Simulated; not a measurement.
# Band structure of 1T-CrSe₂ under Hf₂CF₂ MXene by spin

1T-CrSe₂ under Hf₂CF₂ MXene; a = 3.308 Å in the plane. A PBE+U calculation by the program (a plane-wave cutoff of 420 eV and 18 × 18 × 1 k-points). The cell of 8 atoms carries a moment of 2.69 μB. Zero is the Fermi level, the same for both spins.

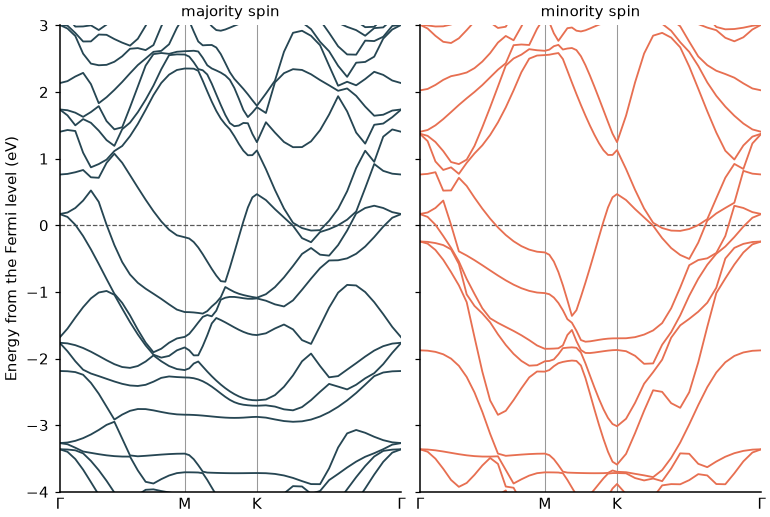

Four majority bands cross the Fermi level. Four minority bands cross the Fermi level. The bands are those of this one magnetic state; whether another order of the moments lies lower isn't tested here. Spin–orbit coupling is left out.

Measured cost: 91 s on 4 threads of Intel Xeon Platinum 8488C (Sapphire Rapids), shared host (SCF, bands and DOS, PBE+U-D3(BJ), spin-polarised, Hf2CrCSe2F2, 8 atoms, k-mesh 18×18×1, cutoff 420 eV).
